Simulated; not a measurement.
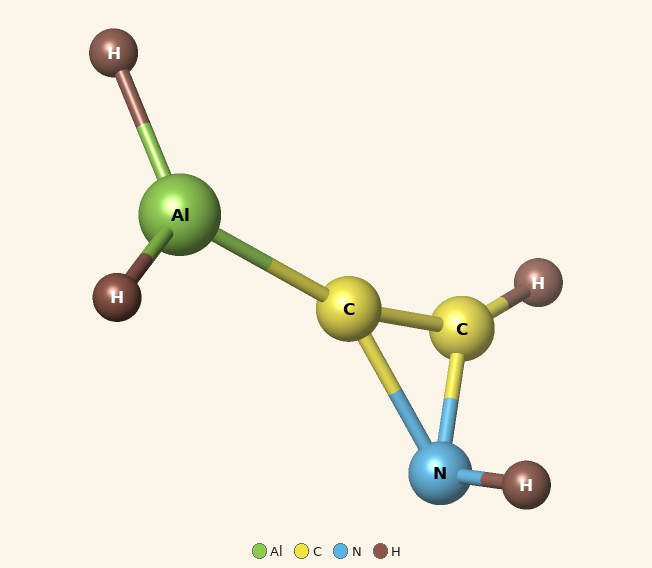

Computed geometry: PBE-D4/def2-SVP optimisation. No frequency run is at hand to confirm it as a minimum. Method: RKS PBE-D4/def2-SVP.

Q: What is the dispersion correction?

A: −13.1 kJ/mol.

Q: Give the dipole moment at this level.

A: 1.94 D.

Cost: the run behind this (8 atoms in its input) took 23 s of wall time on 2 threads of Intel Xeon Platinum 8488C. The host was shared, so the time is rough. The program was a development build.
